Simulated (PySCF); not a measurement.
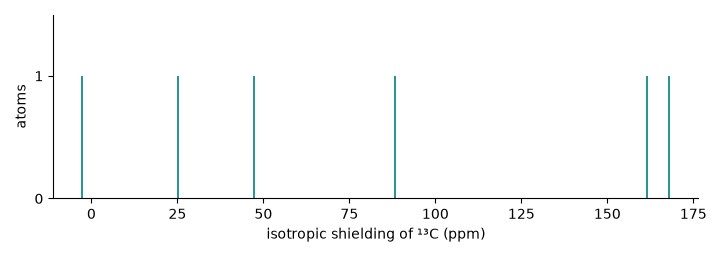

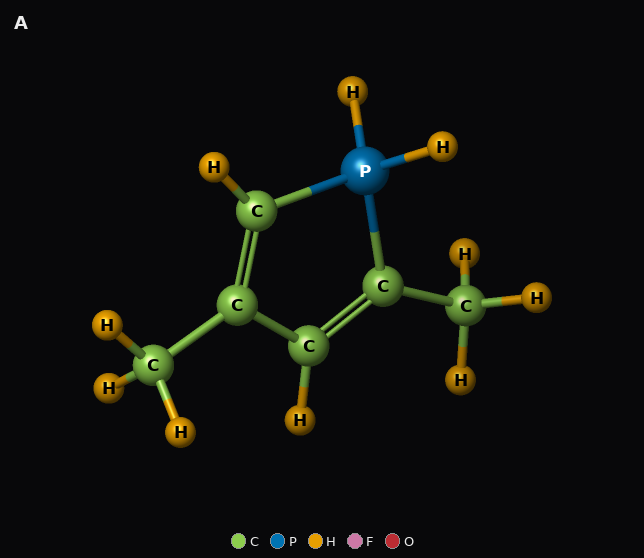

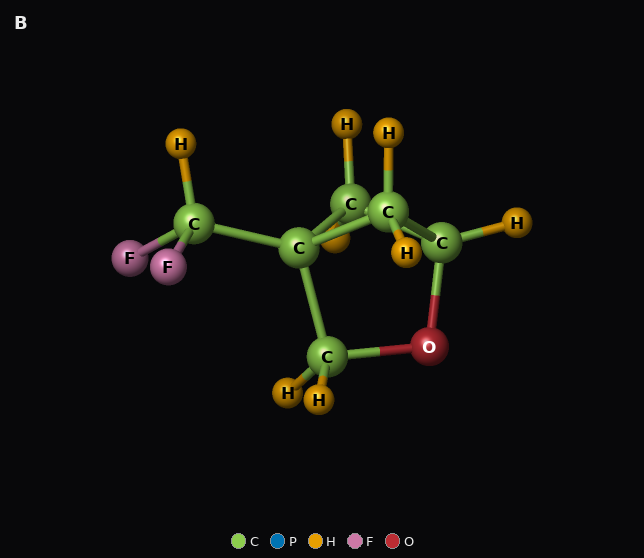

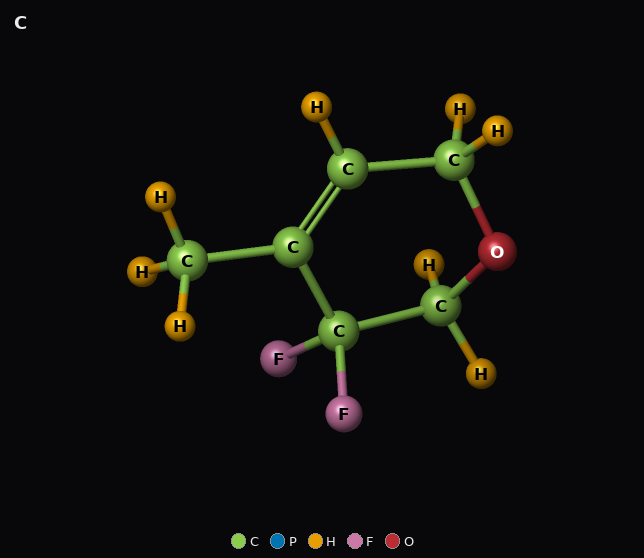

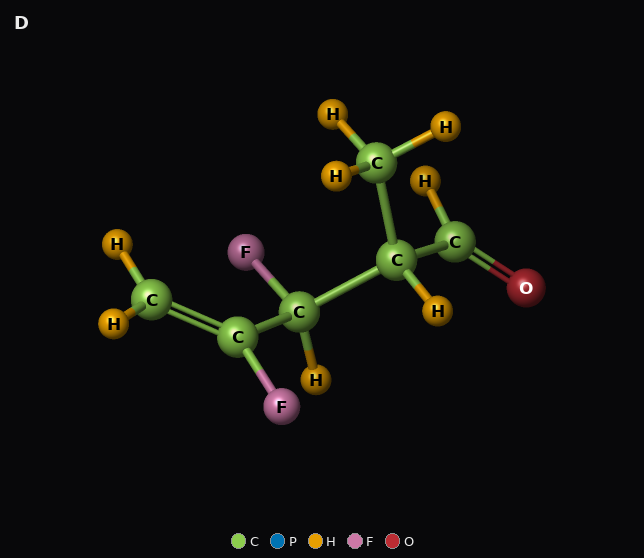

The sticks are computed shieldings of one of the molecules, for one fixed geometry (GFN2-xTB) with near-equal lines merged to their mean. Low shielding means a high chemical shift. Method: GIAO PBE0/pcSseg-1 NMR shielding, non-relativistic, gas phase (PySCF 2.14.0).

Match the spectrum to a structure.

A, `CC1=C[PH2+]C(C)=C1`. Its 6 C atoms give lines at −2.6, 25.0, 47.2, 88.3, 161.6, 168.0 ppm.

The geometry is semi-empirical. Around P such bond lengths and angles can be off by a tenth of an ångström or more and by several degrees, and values that hang on the shape move with them.

Time and hardware: 4 timed runs behind this (PBE0/pcSseg-1 NMR shielding; inputs of 17 atoms) took 45 to 65 s of wall time each, on one thread of Arm Neoverse N1. The hosts were shared with other jobs.
